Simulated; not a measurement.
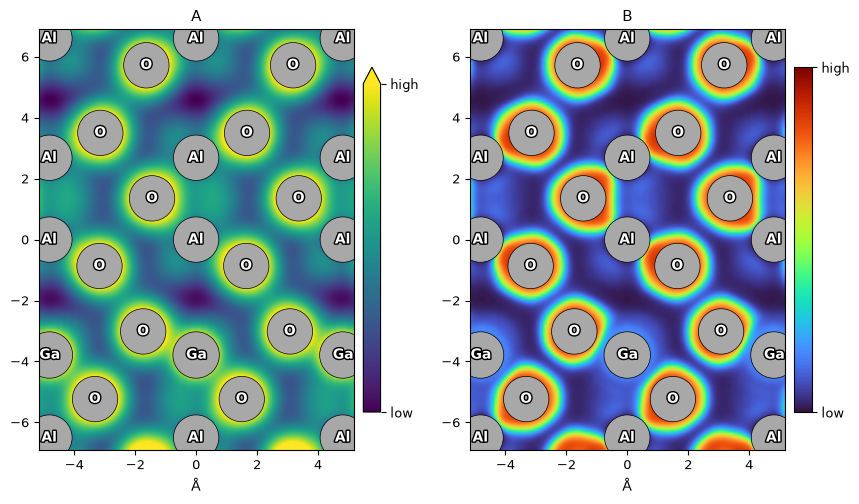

Al₃GaO₆: 2 fields on the (010) plane of the conventional cell, with unlabelled colour scales. Grey discs cover the atomic cores.

Space group R3; a cell that goes back to a database of computed crystals (as listed there, or changed since), not necessarily the ambient phase; started from the corundum host prototype, which need not be the ambient phase.

Computed with an electronic-structure code, DFT, HSE06, plane waves, PAW.

> Match the panels to the quantities (electron localisation function and valence pseudo-density).

Panel A: valence pseudo-density. Panel B: electron localisation function. From the grid: Al–O (1.86 Å): ρ at the midpoint is about 0.65 e/Å³; the ELF peaks at about 0.85 in the valence shell of O, 0.7 Å from its nucleus, and is about 0.85 at the midpoint. Ga–O (1.90 Å): ρ is about 0.73 e/Å³ halfway; the ELF peaks at about 0.85 in the valence shell of O, 0.6 Å from its nucleus, and is about 0.35 at the midpoint.

The HSE06 single point behind this (10 atoms in its input) took 89 s of wall time on one NVIDIA H100 GPU, with 2 threads of AMD EPYC 7R13 (Zen 3). The machine was shared with other jobs. The program was a development build.
